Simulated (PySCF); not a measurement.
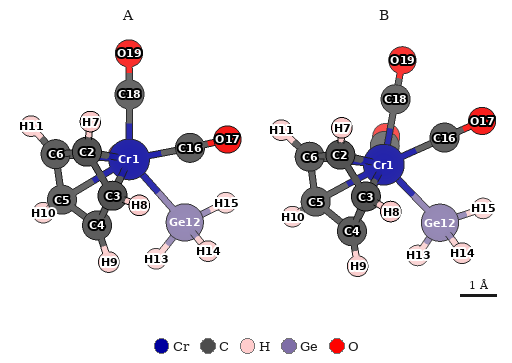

Two geometries of C8H8CrGeO3, drawn at one scale. One is the start of a relaxation, the other its converged end. The picture is a ball-and-stick view, seen from a free direction.

The calculation used PySCF 2.14.0, density-fitted response routines, PBE0-D3(BJ)/def2-SVP geometry optimisation, gas phase. 

Question: Which geometry has the lower energy?

Answer: Structure A is the relaxed one. The start comes from GFN2-xTB. Its atoms were then displaced at random by about 0.03 Å. The atom that moves furthest after the best rigid fit is an O atom (0.69 Å). By element the largest moves are O 0.69 Å, C 0.38 Å, H 0.29 Å, Cr 0.16 Å, Ge 0.04 Å. Among the contacts that change: C–C 1.865 → 2.390 Å, C–C 1.962 → 2.387 Å, Ge–H 1.431 → 1.549 Å, Cr–Ge 2.406 → 2.523 Å. Among the angles between lasting bonds that change: C–C–H 115.4° → 125.7°, Cr–C–H 136.3° → 126.8°, H–Ge–H 98.6° → 107.4°. Over 15 geometry steps the energy falls by 2.825 eV. The run took 8.9 min on 2 threads of AMD EPYC 7B13 (shared host).
